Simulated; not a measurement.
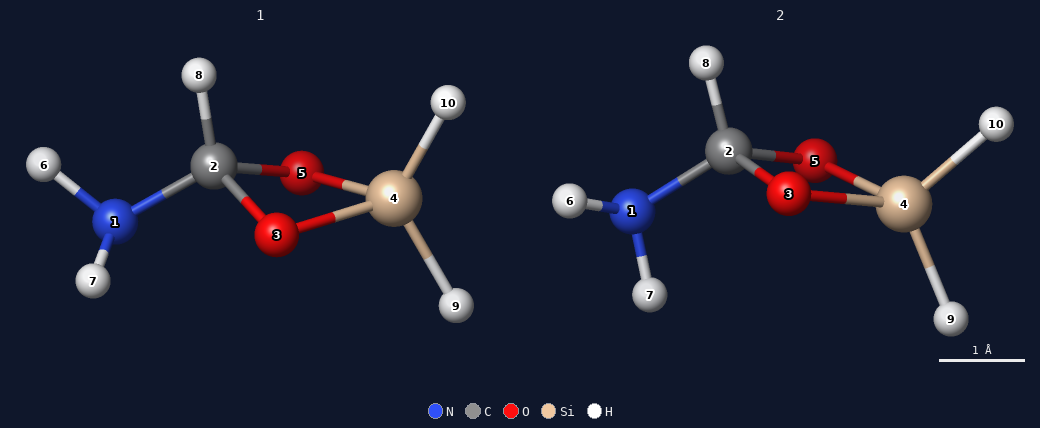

Two geometries of CH5NO2Si, drawn at one scale. One is the start of a relaxation, the other its converged end. Style: ball-and-stick. Shown face on.

All numbers below come from RKS PBE0-D4/6-31G*. Settings: no spin polarisation; force threshold 0.015 eV/Å; at most 40 steps.

Which geometry has the lower energy?

Answer. Structure 2 is the relaxed one. The run was meant to prepare an end point of a later path (inversion) calculation, from a guessed geometry; whether the relaxed structure still is that end point isn't judged here. The atom that moves furthest after the best rigid fit is H7 (0.90 Å). By element the largest moves are H 0.90 Å, O 0.56 Å, C 0.19 Å, Si 0.14 Å, N 0.13 Å. Among the contacts that change: Si4–H10 1.404 → 1.486 Å, N1–H6 1.090 → 1.014 Å, C2–H8 1.148 → 1.095 Å, C2–O5 1.462 → 1.426 Å. Among the angles between lasting bonds that change: H9–Si4–H10 122.8° → 109.5°, O3–Si4–H9 107.3° → 116.5°, H6–N1–H7 101.3° → 109.4°. Among other motions, torsion angles change about N1–C2 by about 60°. The energy falls by 23.7 kcal/mol in 10 geometry steps. The largest force component goes from 3.4 to 0.0073 eV/Å. Cost: 59 s on 1 thread of Arm Neoverse V1, with other jobs on the host, peak memory 0.18 GiB.
